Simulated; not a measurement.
GeH$_{3}$S···C$_{4}$H$_{9}$

```xyz
18

Ge   -0.4096   -2.5776    1.1176
S    -0.3721   -1.8538   -0.9297
C     0.1757    0.9324   -0.3916
C    -0.4337    1.3965   -1.6528
C    -0.5690    1.1087    0.8683
C     1.5135    0.4706   -0.3875
H     1.1511   -0.6612   -0.6148
H    -1.8018   -2.3660    1.7590
H    -0.0473   -4.0722    1.2317
H     0.6036   -1.8044    2.0118
H    -1.5164    1.2876   -1.6558
H    -0.1945    2.4670   -1.7511
H    -0.0033    0.8872   -2.5145
H    -0.1568    0.5063    1.6766
H    -1.6328    0.9084    0.7498
H    -0.4586    2.1668    1.1551
H     2.1261    0.7478   -1.2424
H     2.0258    0.4560    0.5705
```

A transition-state structure; geometry: PBE0-D4/def2-TZVP.

Theory: RKS PBE0-D4/def2-TZVPP.

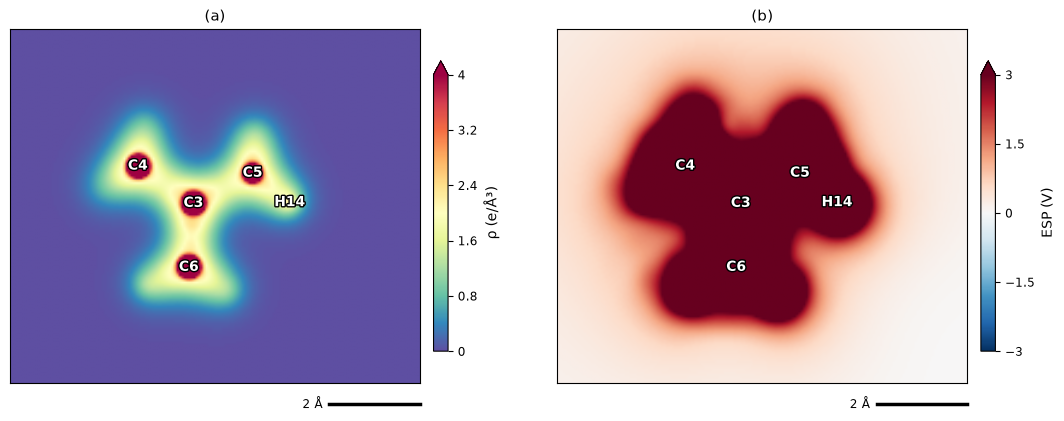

Figure 1. (a) electron density; (b) molecular electrostatic potential on the plane of atoms C4, C3 and C6.

Q: What does the map show?

A: Atoms in the plane: C and H.
C–C (1.42 Å): ρ at the midpoint is about 2.1 e/Å³.
C–H (1.09 Å): ρ at the midpoint is about 2 e/Å³.
C–C (1.47 Å): the density is about 1.9 e/Å³ at the midpoint.
The potential has no marked negative region in this plane.

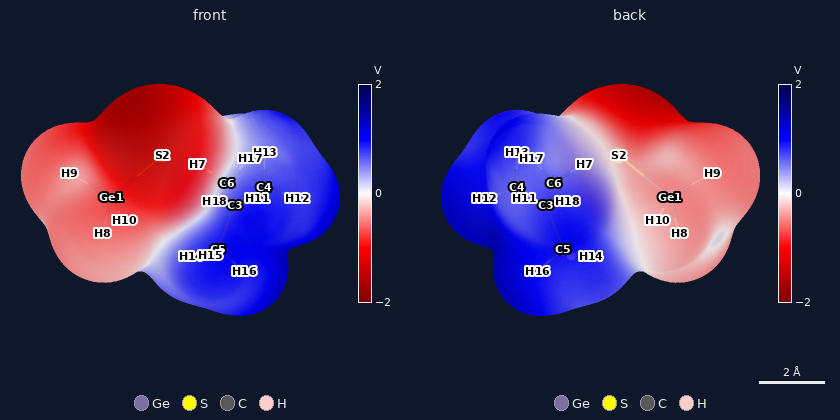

Figure 2. The molecular electrostatic potential painted on the density surface at 0.001 e/bohr³, seen from the front and from behind; red is negative and blue positive.

Q: Describe the electrostatic potential map.

A: The most negative region (about −1.7 V) lies over S2, the most positive (about +1.4 V) over C3, C4, H12 and H16.

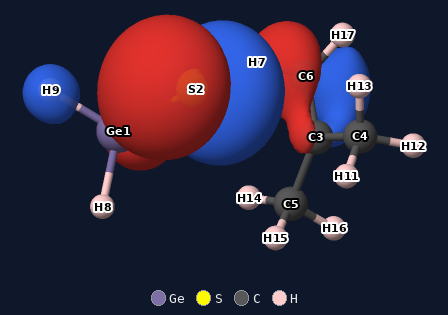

Figure 3. One frontier orbital at ±0.08 Å⁻³ᐟ² (red and blue are the two phases), seen across its widest extent.

Q: Which orbital is it: HOMO or LUMO?

A: The HOMO, at −5.65 eV. It lies mainly on S2 (about 70 %), C6 (about 10 %) and Ge1 (about 10 %); largely a lone pair of S2.

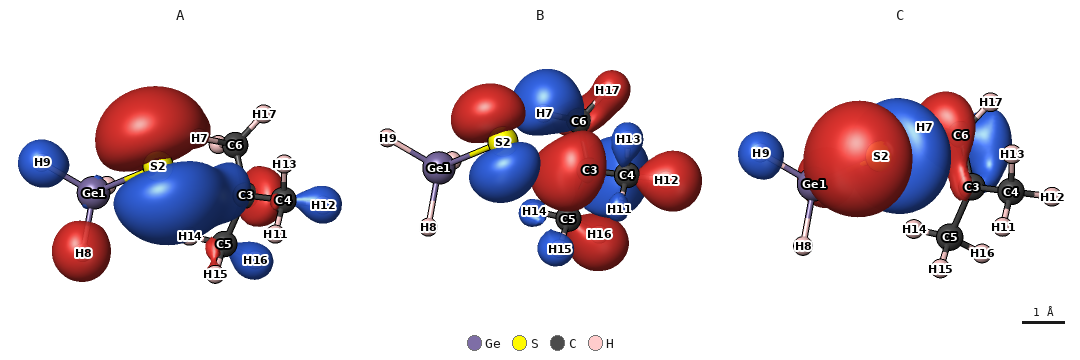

Figure 4. Three frontier orbitals at ±0.08 Å⁻³ᐟ² (red and blue are the two phases), in no order.

Q: Which picture is the HOMO−1, the HOMO and the LUMO?

A: A is the HOMO−1 (−6.01 eV). It lies mainly on S2 (about 70 %), Ge1 (about 10 %) and C3 (about 5 %); largely a lone pair of S2. C is the HOMO (−5.65 eV). Its weight (Hirshfeld) is mainly on S2 (about 70 %), C6 (about 10 %) and Ge1 (about 10 %); largely a lone pair of S2. B is the LUMO (−2.73 eV). Its weight (Hirshfeld) is mainly on C3 (about 40 %), S2 (about 15 %), C6 (about 10 %), C5 (about 5 %) and C4 (about 5 %).

Q: What is the HOMO–LUMO gap?

A: 2.92 eV between the orbital energies.

Timing: a run of the PBE0-D4/def2-TZVPP calculation behind this (18 atoms in its input) took 2.6 s on one NVIDIA H100 GPU, with 2 threads of AMD EPYC 7R13. Launch command: `dft run in.yaml --threads 2 --pin off --events-out ev --progress --plain --max-ram 20480MiB --backend cuda --devices 0, --max-vram 18GiB`. The host and GPU were shared with other jobs. The program was a development build.
